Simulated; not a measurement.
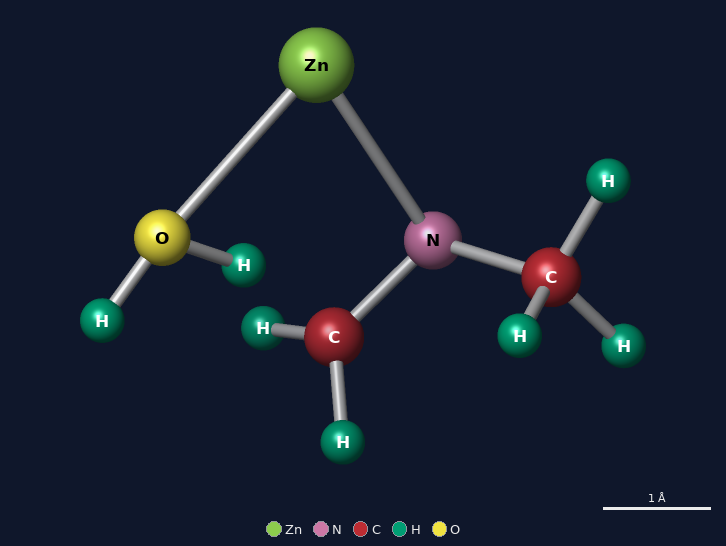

The picture shows the input geometry.

Input file:

```yaml
crystal:
  periodic: [false, false, false]
  atoms:
    - {symbol: Zn, position_ang: [1.255600, 1.706900, 0.327800]}
    - {symbol: N, position_ang: [0.696200, -0.287200, -0.568200]}
    - {symbol: C, position_ang: [0.989600, -1.257000, 0.457400]}
    - {symbol: C, position_ang: [-0.566300, -0.116600, -0.850000]}
    - {symbol: H, position_ang: [-0.618400, 1.076300, -0.105000]}
    - {symbol: O, position_ang: [-0.929100, 1.923100, 0.422600]}
    - {symbol: H, position_ang: [2.002800, -1.099900, 0.825200]}
    - {symbol: H, position_ang: [0.932400, -2.254600, 0.009300]}
    - {symbol: H, position_ang: [0.284300, -1.232000, 1.298300]}
    - {symbol: H, position_ang: [-1.354300, -0.710500, -0.381000]}
    - {symbol: H, position_ang: [-0.804700, 0.345300, -1.799900]}
    - {symbol: H, position_ang: [-1.888000, 1.906200, 0.363500]}
basis:
  gaussian: {orbitals: def2-SVP}
hamiltonian: {xc: pbe0, dispersion: d4}
saddle:
  f_tol: 0.03
  max_steps: 150
  mode_guess:
    - [-0.6780, 0.5721, 0.1832]
    - [-0.2479, -0.8837, -0.3971]
    - [0.0000, 0.0000, 0.0000]
    - [0.0370, -0.8476, -0.5293]
    - [0.8888, 1.1591, 0.7432]
    - [0.0000, 0.0000, 0.0000]
    - [0.0000, 0.0000, 0.0000]
    - [0.0000, 0.0000, 0.0000]
    - [0.0000, 0.0000, 0.0000]
    - [0.0000, 0.0000, 0.0000]
    - [0.0000, 0.0000, 0.0000]
    - [0.0000, 0.0000, 0.0000]
```

What the program printed (its end):

```
reference -54118.96989175 eV, -1988.8354603667 hartree; 32, 32 occupied and 90, 90 virtual orbitals, 1326 factors
these checks for a lower state are left out or cut short: stability, starts, cluster_reference, orbital_swaps, neighbouring_geometries, increment
the host takes the grids with the factors
1326 factors; integrals over basis functions are off by at most 7.6e-4 eV
mean field -54118.96950927 eV, -1988.8354463108 hartree, gradient 1.6e-6 eV, S^2 0.000000; 0 other end points of the search recorded, 0 dependent functions left out
the calculation of the forces begins
reference -54118.96955286 eV, -1988.8354479125 hartree; 32, 32 occupied and 90, 90 virtual orbitals, 1326 factors
these checks for a lower state are left out or cut short: stability, starts, cluster_reference, orbital_swaps, neighbouring_geometries, increment
the host takes the grids with the factors
1326 factors; integrals over basis functions are off by at most 7.6e-4 eV
mean field -54118.96815289 eV, -1988.8353964646 hartree, gradient 2.9e-6 eV, S^2 0.000000; 0 other end points of the search recorded, 0 dependent functions left out
the calculation of the forces begins
reference -54118.96819644 eV, -1988.8353980649 hartree; 32, 32 occupied and 90, 90 virtual orbitals, 1326 factors
these checks for a lower state are left out or cut short: stability, starts, cluster_reference, orbital_swaps, neighbouring_geometries, increment
the host takes the grids with the factors
1326 factors; integrals over basis functions are off by at most 7.6e-4 eV
mean field -54118.97089071 eV, -1988.8354970777 hartree, gradient 1.4e-6 eV, S^2 0.000000; 0 other end points of the search recorded, 0 dependent functions left out
the calculation of the forces begins
reference -54118.97093427 eV, -1988.8354986786 hartree; 32, 32 occupied and 90, 90 virtual orbitals, 1326 factors
saddle step 150: F+E_penalty+E_count = -54119.07216195 eV  max|allowed force component| = 8.572e-2 eV/Å  curvature = +0.0340 eV/Å²  mode residual = 5.85e-1 eV/Å²  Δτ_max = 0.0539 Å  (1 rotations, 4 force calls, 79 SCF iters)  cluster: 3 rotations left out, max|force component along them| = 4.632e-8 eV/Å
Error: the saddle search did not converge after 150 steps: max|allowed force component| = 8.57e-2 eV/Å (threshold 3.0e-2). At the last step the curvature along the mode is +0.034 eV/Å² (extrapolated from the last rotation, not read by a force call), not resolved as negative, so the search is still climbing. That curvature's residual is 5.85e-1 eV/Å². Where the curvature misses the negative of `saddle.curvature_tol` by less than that, a larger `saddle.rotation.max_rotations` or a tighter `saddle.rotation.residual_tol` may find a negative one. To go on, start nearer the saddle, give a better `saddle.mode_guess`, or set a larger `saddle.max_steps` (a set value also replaces the default of 250 for a search that goes on from a second negative curvature), or search again from the last step's geometry and mode. From 149 of its steps before the last this search moved with no negative curvature along its mode to follow. A search started from a geometry of this one does not count those moves and, where it converges, warns only of its own. With `saddle.order_check` unset, a search from the last step can check the order less strictly than this one. `saddle.order_check: true` asks for the full check and warns where it cannot tell. Where this run's directory can be resumed (`checkpoint.write`), a resume goes on for up to `saddle.max_steps` more
F+E_penalty+E_count at the last step = -54119.07216195 eV
to start another search from the last step: its geometry and its mode (saddle.mode_guess, Cartesian), with saddle.order_check: true (the message says why):
  atoms:
    - { symbol: Zn, position_ang: [-1.18662388, 6.37808255, 2.47995767] }
    - { symbol: N, position_ang: [-0.03459954, -1.72366623, -1.35893994] }
    - { symbol: C, position_ang: [0.26322620, -1.56158958, 0.03723667] }
    - { symbol: C, position_ang: [-1.20061973, -2.06478663, -1.69771613] }
    - { symbol: H, position_ang: [1.29139980, 3.23741195, 1.46636957] }
    - { symbol: O, position_ang: [1.16341378, 2.49705698, 0.86276101] }
    - { symbol: H, position_ang: [0.45763778, -0.49581314, 0.24893391] }
    - { symbol: H, position_ang: [1.19249588, -2.10009137, 0.28467603] }
    - { symbol: H, position_ang: [-0.54597438, -1.91309745, 0.70964497] }
    - { symbol: H, position_ang: [-2.01320745, -2.26349362, -0.96723017] }
    - { symbol: H, position_ang: [-1.44840242, -2.17761619, -2.76415792] }
    - { symbol: H, position_ang: [2.06135396, 2.18760274, 0.69846433] }
  mode_guess:
    - [-0.12238956, 0.45173525, 0.21119588]
    - [-0.04980513, -0.21916627, -0.08273824]
    - [-0.02456300, -0.09451245, -0.09822082]
    - [-0.07436566, -0.18126335, -0.04496330]
    - [-0.12467790, 0.15785957, 0.04225341]
    - [0.26725620, 0.17551531, -0.06262741]
    - [-0.04861040, -0.06976107, -0.18999205]
    - [-0.00577757, -0.04601971, -0.05566880]
    - [-0.00044213, -0.05745013, -0.04919100]
    - [-0.08133765, -0.06664127, -0.02054794]
    - [-0.09591279, -0.26566532, -0.03401497]
    - [0.36062560, 0.21536943, 0.38451524]
  order_check: true
```

The run did not converge.

The calculation behind this (12 atoms in its input) lasted 20 min of wall time on one NVIDIA H100 GPU, with 3 threads (processor not recorded). The GPU was shared with other jobs. The program was a development build.
